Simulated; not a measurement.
# Electron bands of puckered SnS bilayer in an electric field

Puckered SnS bilayer, a = 4.156 Å and b = 4.061 Å in the plane. Computed with PBE (a plane-wave cutoff of 420 eV and 10 × 12 × 1 k-points). The field stands at right angles to the layer. Each panel has its zero at its own valence-band top.

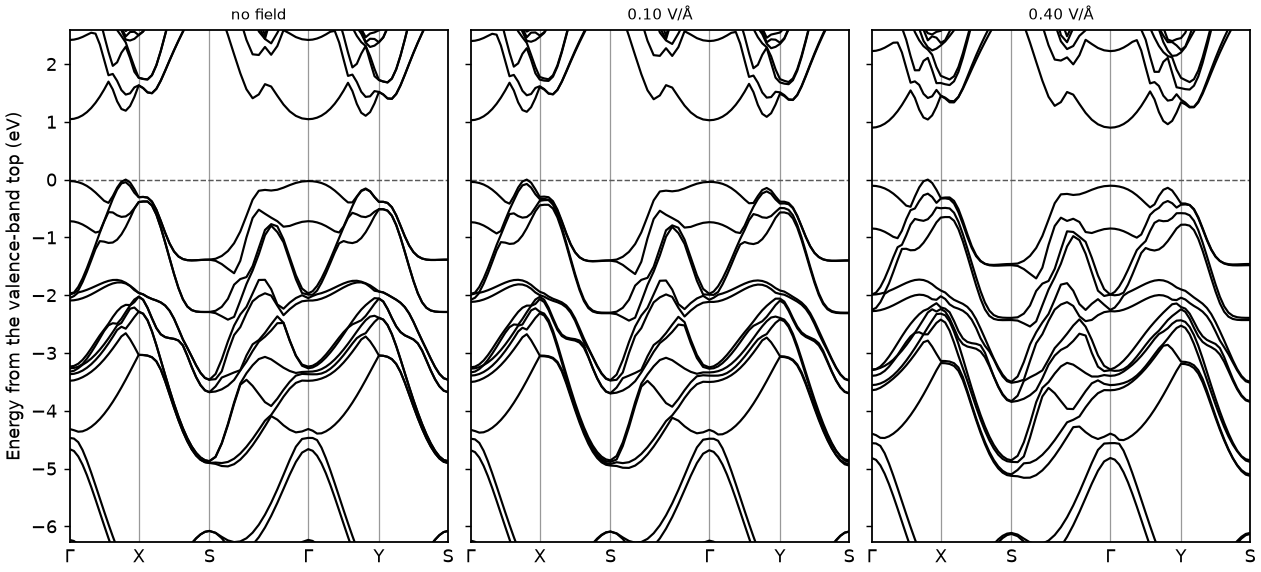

| field | gap on the path (eV) | smallest vertical gap (eV) | valence top | conduction bottom |
| --- | --- | --- | --- | --- |
| no field | 1.05 | 1.07 | between X and Γ (about 19 % of the way from X) | Γ |
| 0.10 V/Å | 1.03 | 1.07 | between X and Γ (about 19 % of the way from X) | Γ |
| 0.40 V/Å | 0.90 | 1.00 | between X and Γ (about 19 % of the way from X) | Γ |

The gap on this path is largest with no field, 1.05 eV, and smallest with 0.40 V/Å, 0.90 eV. PBE as a rule gives too small a gap, so the measured one is probably larger. Spin–orbit coupling is left out.

Measured cost of the runs behind these results (PBE-D3(BJ), SnS, 8 atoms, k-mesh 10×12×1, cutoff 420 eV), all on 4 threads of Arm Neoverse V1, shared host:

| run | runs | wall time |
| --- | --- | --- |
| SCF, bands and DOS | 1 | 57 s |
| SCF and bands | 2 | 59 to 63 s each |
